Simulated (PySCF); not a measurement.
# CH11BNOSi2 (charge −1): geometry relaxation

- system: CH11BNOSi2, charge −1, SMILES CO[BH2-]N([SiH3])[SiH3]
- method: PBE0-D3(BJ)/ma-def2-SVP geometry optimisation, gas phase (PySCF 2.14.0)

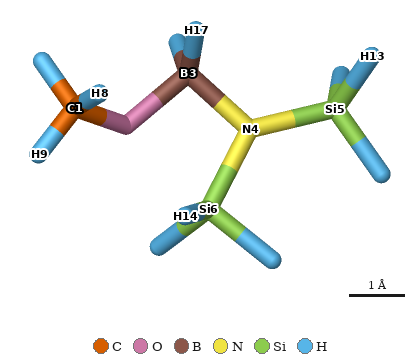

*The input geometry (stick view, seen at a tilt; atoms are numbered from 1 in the order of the input).*

Bond lengths as drawn: B–H 1.22 Å, B–N 1.53 Å, B–O 1.53 Å, C–H 1.10 Å, C–O 1.37 Å, H–Si 1.48 to 1.50 Å and N–Si 1.69 to 1.73 Å.

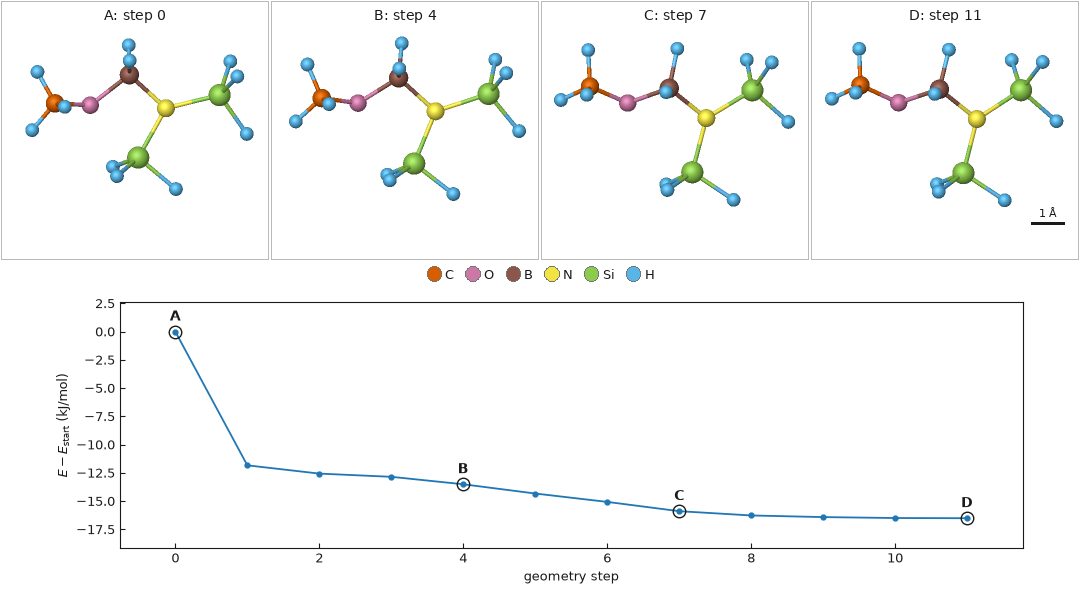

*Frames of the relaxation (ball-and-stick view, seen at a tilt) above the curves, on which the letters mark them (steps are counted from 0).*

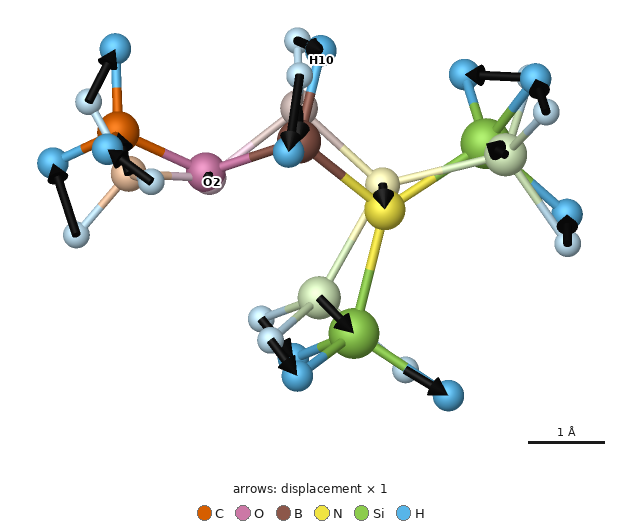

*Start (faint) and end (solid) with the displacements as black arrows, at true length (ball-and-stick view, seen at a tilt). The two geometries are laid on each other by the best rigid fit.*

After 11 geometry steps the energy has fallen by 16.5 kJ/mol. The largest force component goes from 0.54 to 0.012 eV/Å. H17 moves most after the best rigid fit: 1.21 Å. By element the largest moves are H 1.21 Å, B 0.69 Å, Si 0.68 Å, C 0.64 Å, N 0.40 Å, O 0.11 Å. Among the contacts that change: O2–B3 1.526 → 1.478 Å, B3–H10 1.215 → 1.262 Å, Si5–H11 1.476 → 1.512 Å, B3–N4 1.529 → 1.560 Å. Among the angles that change: B3–N4–Si6 103.7° → 115.7°, B3–N4–Si5 123.6° → 113.4°, N4–Si6–H16 101.0° → 109.9°. (Atoms are counted from 1 in the order of the input.)

The input that produced these results follows, with the program's output.

**The input**
```
{"job": {"xc": "PBE0", "basis": "ma-def2-SVP", "d3": "d3bj", "grid": 1, "kind": "geom"}, "charge": -1, "multiplicity": 1}
C      2.485088     0.064607     0.689980
O      1.392410     0.184475    -0.135328
B      0.436163    -0.992263    -0.304465
N     -0.878216    -0.215777    -0.225651
Si    -2.390186    -0.910554    -0.491226
Si    -0.383694     1.385612     0.198557
H      3.208396    -0.660554     0.284610
H      2.210589    -0.272597     1.703366
H      2.979747     1.041924     0.774054
H      0.616932    -1.521897    -1.383365
H     -3.463716     0.098423    -0.399280
H     -2.528471    -1.556850    -1.823523
H     -2.746896    -1.987162     0.475135
H      0.173970     1.618420     1.551969
H      0.260703     2.237023    -0.819662
H     -1.716454     2.069109     0.339958
H      0.565913    -1.788357     0.611756
```

The first line tells a small driver script what to run in PySCF; the rest is the geometry in Å.

Command:
```bash
OMP_NUM_THREADS=1 python <driver script> task.json out
```

**The program's output**
```
step   0  E = -777.85451967  max force = 0.010578
step   1  E = -777.85902656  max force = 0.003386
step   2  E = -777.85930552  max force = 0.000616
step   3  E = -777.85941351  max force = 0.000959
step   4  E = -777.85966473  max force = 0.001428
step   5  E = -777.85997695  max force = 0.003330
step   6  E = -777.86025932  max force = 0.003026
step   7  E = -777.86057174  max force = 0.003233
step   8  E = -777.86071620  max force = 0.001028
step   9  E = -777.86077106  max force = 0.000694
step  10  E = -777.86080260  max force = 0.000504
step  11  E = -777.86080930  max force = 0.000240
optimisation converged
```

**Trajectory as extended XYZ (Å, eV, eV/Å), 12 frames, from step=0 to step=11**
```
17
Properties=species:S:1:pos:R:3:forces:R:3 step=0 energy=-21166.49960
C     2.4851    0.0646    0.6900   -0.1102   0.0161  -0.0936
O     1.3924    0.1845   -0.1353   -0.0597  -0.3318  -0.0536
B     0.4362   -0.9923   -0.3045    0.1278   0.4242  -0.0254
N    -0.8782   -0.2158   -0.2256    0.0923   0.0464  -0.0200
Si   -2.3902   -0.9105   -0.4912    0.0593   0.0534   0.0285
Si   -0.3837    1.3856    0.1986   -0.3255  -0.1683  -0.1006
H     3.2084   -0.6605    0.2846    0.2113  -0.1281  -0.0431
H     2.2106   -0.2726    1.7034   -0.0475  -0.0681   0.2255
H     2.9798    1.0419    0.7741    0.1856   0.1962   0.0496
H     0.6169   -1.5219   -1.3834    0.1436  -0.3884  -0.5439
H    -3.4637    0.0984   -0.3993   -0.4276   0.3167   0.0237
H    -2.5285   -1.5569   -1.8235   -0.0373  -0.1917  -0.3763
H    -2.7469   -1.9872    0.4751   -0.0952  -0.2993   0.2551
H     0.1740    1.6184    1.5520    0.2772   0.1408   0.4549
H     0.2607    2.2370   -0.8197    0.2187   0.4619  -0.3063
H    -1.7165    2.0691    0.3400   -0.4228   0.3122   0.0760
H     0.5659   -1.7884    0.6118    0.2099  -0.3922   0.4496
17
Properties=species:S:1:pos:R:3:forces:R:3 step=1 energy=-21166.62224
C     2.5338   -0.0346    0.6851    0.0494  -0.0031  -0.0436
O     1.4631    0.1143   -0.1658    0.0024   0.0334   0.0479
B     0.4531   -0.9861   -0.2938    0.0721  -0.0995  -0.0300
N    -0.8719   -0.1654   -0.2289    0.0684   0.0667  -0.0122
Si   -2.3937   -0.8739   -0.5111   -0.1741  -0.0651  -0.0359
Si   -0.4726    1.4649    0.2019   -0.0274   0.1628   0.1055
H     3.2671   -0.7804    0.3065   -0.0157   0.0137   0.0243
H     2.2298   -0.3661    1.7012   -0.0049   0.0116  -0.0178
H     3.0639    0.9328    0.7834    0.0022  -0.0236   0.0117
H     0.5944   -1.5989   -1.3789   -0.0690   0.0139   0.0798
H    -3.5209    0.1262   -0.4254    0.0836  -0.0239   0.0044
H    -2.5238   -1.5253   -1.8698    0.0312   0.0258   0.0483
H    -2.7567   -1.9748    0.4632    0.0372   0.0373  -0.0298
H     0.1896    1.7116    1.5377   -0.0443  -0.0752  -0.0150
H     0.2204    2.3659   -0.7863   -0.0484  -0.0724  -0.0504
H    -1.8229    2.1634    0.3807    0.0801  -0.0695  -0.0251
H     0.5739   -1.7915    0.6655   -0.0428   0.0672  -0.0620
17
Properties=species:S:1:pos:R:3:forces:R:3 step=2 energy=-21166.62983
C     2.5503   -0.0514    0.6729    0.0031   0.0025  -0.0022
O     1.4712    0.1165   -0.1631    0.0119  -0.0223   0.0091
B     0.4496   -0.9748   -0.2830    0.0063   0.0145  -0.0032
N    -0.8734   -0.1463   -0.2322   -0.0019  -0.0064   0.0079
Si   -2.3910   -0.8643   -0.5239    0.0046   0.0028  -0.0051
Si   -0.4921    1.4799    0.2210   -0.0168  -0.0072  -0.0192
H     3.2654   -0.8128    0.2919   -0.0071  -0.0012   0.0022
H     2.2507   -0.3736    1.6939    0.0073   0.0076  -0.0146
H     3.1018    0.9048    0.7649   -0.0037  -0.0176  -0.0031
H     0.5734   -1.6066   -1.3563   -0.0142   0.0027   0.0300
H    -3.5105    0.1392   -0.4365    0.0101  -0.0179  -0.0034
H    -2.5018   -1.5097   -1.8839   -0.0028   0.0073   0.0100
H    -2.7462   -1.9689    0.4450   -0.0002   0.0076  -0.0091
H     0.1711    1.6857    1.5592   -0.0001   0.0101  -0.0122
H     0.1902    2.3574   -0.7926    0.0004   0.0125   0.0317
H    -1.8376    2.1715    0.4058    0.0130  -0.0163  -0.0042
H     0.5536   -1.7659    0.6860   -0.0096   0.0211  -0.0146
17
Properties=species:S:1:pos:R:3:forces:R:3 step=3 energy=-21166.63277
C     2.5680   -0.0744    0.6476   -0.0092  -0.0017   0.0087
O     1.4740    0.1098   -0.1645    0.0120  -0.0119  -0.0029
B     0.4401   -0.9684   -0.2616   -0.0264   0.0243  -0.0019
N    -0.8782   -0.1314   -0.2226   -0.0061  -0.0099  -0.0084
Si   -2.3912   -0.8523   -0.5339    0.0493   0.0212   0.0068
Si   -0.5049    1.4927    0.2379    0.0019  -0.0363  -0.0196
H     3.2590   -0.8539    0.2588   -0.0012  -0.0065  -0.0080
H     2.2843   -0.3829    1.6770    0.0066   0.0023   0.0001
H     3.1417    0.8698    0.7212    0.0014  -0.0026  -0.0091
H     0.5472   -1.6242   -1.3206    0.0061  -0.0128  -0.0024
H    -3.5119    0.1474   -0.4475   -0.0162   0.0013  -0.0008
H    -2.4899   -1.4864   -1.8985   -0.0025  -0.0009  -0.0107
H    -2.7485   -1.9637    0.4239   -0.0101  -0.0098   0.0037
H     0.1657    1.6852    1.5724   -0.0002   0.0128   0.0151
H     0.1836    2.3770   -0.7638    0.0052   0.0140   0.0065
H    -1.8497    2.1765    0.4244   -0.0197   0.0214   0.0067
H     0.5341   -1.7410    0.7210    0.0092  -0.0050   0.0161
17
Properties=species:S:1:pos:R:3:forces:R:3 step=4 energy=-21166.63961
C     2.6205   -0.1514    0.5610   -0.0252  -0.0150   0.0235
O     1.4757    0.0874   -0.1595    0.0239   0.0189  -0.0425
B     0.4083   -0.9522   -0.1863   -0.0495   0.0232   0.0219
N    -0.8919   -0.0869   -0.1908   -0.0296  -0.0190  -0.0215
Si   -2.3907   -0.8063   -0.5690    0.0734   0.0102   0.0120
Si   -0.5391    1.5285    0.2992    0.0041  -0.0331  -0.0091
H     3.2259   -0.9838    0.1400    0.0031  -0.0106  -0.0232
H     2.4056   -0.4195    1.6179    0.0042  -0.0072   0.0245
H     3.2592    0.7525    0.5635    0.0056   0.0172  -0.0162
H     0.4751   -1.6837   -1.1976    0.0261  -0.0283  -0.0398
H    -3.5190    0.1829   -0.4850   -0.0352   0.0312   0.0033
H    -2.4488   -1.3986   -1.9529   -0.0005  -0.0045  -0.0284
H    -2.7670   -1.9447    0.3463   -0.0152  -0.0221   0.0119
H     0.1440    1.6808    1.6297    0.0008   0.0107   0.0399
H     0.1632    2.4303   -0.6752    0.0197   0.0111  -0.0209
H    -1.8817    2.2062    0.4942   -0.0338   0.0454   0.0127
H     0.4815   -1.6644    0.8421    0.0280  -0.0281   0.0521
17
Properties=species:S:1:pos:R:3:forces:R:3 step=5 energy=-21166.64810
C     2.7042   -0.3926    0.3141    0.0157  -0.0486   0.0567
O     1.4821    0.0227   -0.1469    0.0643   0.0541  -0.1712
B     0.3380   -0.8948    0.0304   -0.1061   0.0506   0.1323
N    -0.9138    0.0322   -0.0786   -0.0694  -0.0381  -0.0605
Si   -2.3561   -0.6786   -0.6462    0.1017  -0.0452   0.0268
Si   -0.6172    1.6365    0.4543    0.0298  -0.0503   0.0453
H     3.0554   -1.3317   -0.1704   -0.0178  -0.0052  -0.0362
H     2.6958   -0.5925    1.4083    0.0161  -0.0139   0.0480
H     3.4691    0.3822    0.1172    0.0084   0.0363  -0.0090
H     0.2858   -1.8066   -0.8274    0.0415  -0.0219  -0.0833
H    -3.5097    0.2814   -0.5658   -0.0559   0.0566   0.0053
H    -2.3010   -1.1461   -2.0755    0.0018  -0.0020  -0.0498
H    -2.7707   -1.8929    0.1425   -0.0360  -0.0310   0.0055
H     0.1002    1.7026    1.7695   -0.0074   0.0312   0.0747
H     0.1092    2.5690   -0.4710    0.0288   0.0055  -0.0714
H    -1.9545    2.3037    0.6704   -0.0538   0.0727   0.0175
H     0.3981   -1.4244    1.1673    0.0382  -0.0508   0.0695
17
Properties=species:S:1:pos:R:3:forces:R:3 step=6 energy=-21166.65579
C     2.7092   -0.5766    0.1529    0.0368  -0.0391   0.0292
O     1.4949   -0.0188   -0.1519   -0.0272  -0.0408  -0.1556
B     0.3092   -0.8355    0.1750   -0.0319   0.0919   0.1433
N    -0.9185    0.1141    0.0165   -0.0819  -0.0574  -0.0489
Si   -2.2963   -0.6048   -0.6856    0.0485  -0.0649   0.0378
Si   -0.6661    1.7202    0.5547    0.0569  -0.0352   0.0478
H     2.8747   -1.5553   -0.3538   -0.0146   0.0061  -0.0226
H     2.8267   -0.7690    1.2429    0.0166  -0.0089   0.0413
H     3.5286    0.0973   -0.1622    0.0193   0.0337   0.0012
H     0.1729   -1.8361   -0.5730    0.0322   0.0005  -0.0810
H    -3.4820    0.3209   -0.6129   -0.0422   0.0492  -0.0065
H    -2.1564   -0.9776   -2.1375    0.0229   0.0064  -0.0393
H    -2.7228   -1.8727    0.0049   -0.0305  -0.0090  -0.0008
H     0.0862    1.7656    1.8504   -0.0172   0.0391   0.0730
H     0.0529    2.6580   -0.3732    0.0158   0.0185  -0.0690
H    -2.0029    2.3793    0.7929   -0.0321   0.0546   0.0100
H     0.3995   -1.2443    1.3612    0.0288  -0.0448   0.0401
17
Properties=species:S:1:pos:R:3:forces:R:3 step=7 energy=-21166.66429
C     2.6962   -0.6187    0.1184   -0.0355   0.0358  -0.0668
O     1.4847   -0.0435   -0.1797   -0.0892  -0.0641   0.1013
B     0.2924   -0.8327    0.2198    0.1662   0.0375  -0.0503
N    -0.9350    0.1179    0.0796    0.0428   0.0114   0.0323
Si   -2.2802   -0.5892   -0.6934   -0.0696  -0.0109  -0.0202
Si   -0.6586    1.7336    0.5857   -0.0681   0.0460   0.0233
H     2.8420   -1.5909   -0.4064    0.0285  -0.0106   0.0103
H     2.8196   -0.8260    1.2057   -0.0185  -0.0004   0.0057
H     3.5203    0.0522   -0.1932    0.0093  -0.0002  -0.0016
H     0.1376   -1.8378   -0.5243   -0.0483  -0.0078   0.0080
H    -3.4688    0.3438   -0.6534    0.0166   0.0013  -0.0044
H    -2.0850   -0.9308   -2.1494    0.0251   0.0094   0.0195
H    -2.7485   -1.8660   -0.0456    0.0024   0.0118  -0.0039
H     0.1031    1.8102    1.8793   -0.0144  -0.0098  -0.0261
H     0.0448    2.6495   -0.3821    0.0122  -0.0363   0.0039
H    -1.9865    2.4211    0.8344    0.0407  -0.0202  -0.0141
H     0.4304   -1.2307    1.4065   -0.0004   0.0073  -0.0168
17
Properties=species:S:1:pos:R:3:forces:R:3 step=8 energy=-21166.66822
C     2.6861   -0.6450    0.0819   -0.0065   0.0181  -0.0180
O     1.4713   -0.0585   -0.1752    0.0529   0.0102   0.0127
B     0.2883   -0.8302    0.2519   -0.0104  -0.0388   0.0270
N    -0.9419    0.1230    0.1263    0.0137  -0.0076   0.0105
Si   -2.2620   -0.5728   -0.7006   -0.0366  -0.0030  -0.0094
Si   -0.6708    1.7434    0.6164    0.0269   0.0120   0.0015
H     2.8157   -1.6127   -0.4568    0.0029   0.0099   0.0089
H     2.8356   -0.8664    1.1641   -0.0153   0.0055  -0.0201
H     3.5066    0.0252   -0.2423   -0.0062  -0.0073   0.0030
H     0.1024   -1.8425   -0.4793   -0.0214   0.0085   0.0150
H    -3.4487    0.3653   -0.6917    0.0203  -0.0063  -0.0042
H    -2.0126   -0.8967   -2.1518    0.0038   0.0014   0.0135
H    -2.7570   -1.8529   -0.0806   -0.0046   0.0085  -0.0085
H     0.0990    1.8198    1.9042   -0.0157   0.0122  -0.0059
H     0.0421    2.6391   -0.3637   -0.0038  -0.0094   0.0154
H    -1.9898    2.4433    0.8616    0.0063  -0.0211  -0.0102
H     0.4444   -1.2208    1.4402   -0.0061   0.0071  -0.0311
17
Properties=species:S:1:pos:R:3:forces:R:3 step=9 energy=-21166.66971
C     2.6880   -0.6124    0.0862    0.0015  -0.0075   0.0292
O     1.4598   -0.0542   -0.1631    0.0048   0.0016  -0.0357
B     0.2862   -0.8511    0.2496   -0.0121   0.0047   0.0111
N    -0.9465    0.1004    0.1389   -0.0001   0.0001   0.0226
Si   -2.2679   -0.5762   -0.7033    0.0028   0.0136  -0.0053
Si   -0.6646    1.7219    0.6234   -0.0014   0.0049  -0.0159
H     2.8464   -1.5680   -0.4658   -0.0062   0.0061  -0.0033
H     2.8376   -0.8463    1.1655    0.0081  -0.0016  -0.0099
H     3.4916    0.0840   -0.2241   -0.0025  -0.0023   0.0023
H     0.1015   -1.8508   -0.4983    0.0090   0.0070   0.0092
H    -3.4352    0.3840   -0.7206    0.0061  -0.0031   0.0012
H    -1.9957   -0.9139   -2.1463   -0.0070  -0.0022  -0.0009
H    -2.7990   -1.8431   -0.0859    0.0018   0.0006  -0.0031
H     0.0870    1.8099    1.9207    0.0002  -0.0059  -0.0019
H     0.0576    2.6128   -0.3534    0.0040  -0.0117   0.0112
H    -1.9845    2.4245    0.8507   -0.0071  -0.0064  -0.0031
H     0.4476   -1.2606    1.4290   -0.0019   0.0021  -0.0078
17
Properties=species:S:1:pos:R:3:forces:R:3 step=10 energy=-21166.67057
C     2.6746   -0.6562    0.0454    0.0059  -0.0091   0.0057
O     1.4531   -0.0698   -0.1683   -0.0223  -0.0139  -0.0246
B     0.2772   -0.8415    0.2871    0.0177   0.0259   0.0127
N    -0.9503    0.1155    0.1766    0.0072  -0.0077  -0.0041
Si   -2.2442   -0.5542   -0.7131   -0.0056  -0.0048   0.0003
Si   -0.6704    1.7392    0.6510   -0.0056   0.0004   0.0103
H     2.7942   -1.6143   -0.5121   -0.0018   0.0012   0.0000
H     2.8506   -0.8954    1.1191    0.0065  -0.0019   0.0045
H     3.4850    0.0214   -0.2878    0.0004   0.0006   0.0023
H     0.0677   -1.8570   -0.4325    0.0131   0.0084  -0.0026
H    -3.4129    0.4036   -0.7500   -0.0045   0.0051  -0.0010
H    -1.9347   -0.8729   -2.1527   -0.0027   0.0007  -0.0026
H    -2.7887   -1.8291   -0.1256   -0.0042   0.0028  -0.0005
H     0.0848    1.8250    1.9459   -0.0011   0.0020   0.0047
H     0.0549    2.6270   -0.3256    0.0038  -0.0070  -0.0034
H    -1.9898    2.4427    0.8765   -0.0035  -0.0013  -0.0019
H     0.4577   -1.2250    1.4716   -0.0035  -0.0014   0.0002
17
Properties=species:S:1:pos:R:3:forces:R:3 step=11 energy=-21166.67075
C     2.6765   -0.6621    0.0461    0.0037   0.0019  -0.0123
O     1.4573   -0.0721   -0.1737   -0.0034  -0.0034   0.0003
B     0.2806   -0.8393    0.2850   -0.0005   0.0002  -0.0008
N    -0.9480    0.1162    0.1734   -0.0018  -0.0110  -0.0051
Si   -2.2470   -0.5497   -0.7123   -0.0018   0.0039  -0.0034
Si   -0.6718    1.7392    0.6514    0.0022   0.0010   0.0073
H     2.7948   -1.6209   -0.5103    0.0008  -0.0016   0.0019
H     2.8487   -0.9009    1.1205   -0.0025   0.0007   0.0050
H     3.4901    0.0127   -0.2848    0.0009  -0.0001   0.0006
H     0.0720   -1.8557   -0.4330    0.0024  -0.0021  -0.0016
H    -3.4122    0.4128   -0.7469    0.0012   0.0026   0.0012
H    -1.9427   -0.8688   -2.1530   -0.0004  -0.0026  -0.0011
H    -2.7971   -1.8221   -0.1246    0.0015  -0.0004   0.0027
H     0.0847    1.8241    1.9455   -0.0034   0.0030   0.0070
H     0.0541    2.6258   -0.3254    0.0026   0.0047  -0.0031
H    -1.9923    2.4403    0.8774   -0.0001   0.0014  -0.0016
H     0.4606   -1.2208    1.4701   -0.0012   0.0019   0.0030
```

**Key numbers**

```tsv
quantity	value
outcome	converged
total energy	−777.860809 hartree
point group	C1
hardware	1 CPU thread, shared host
wall time	66 s
peak memory	0.71 GiB
```

Hardware used: one thread of AMD EPYC 9R45. The machine was shared with other jobs.
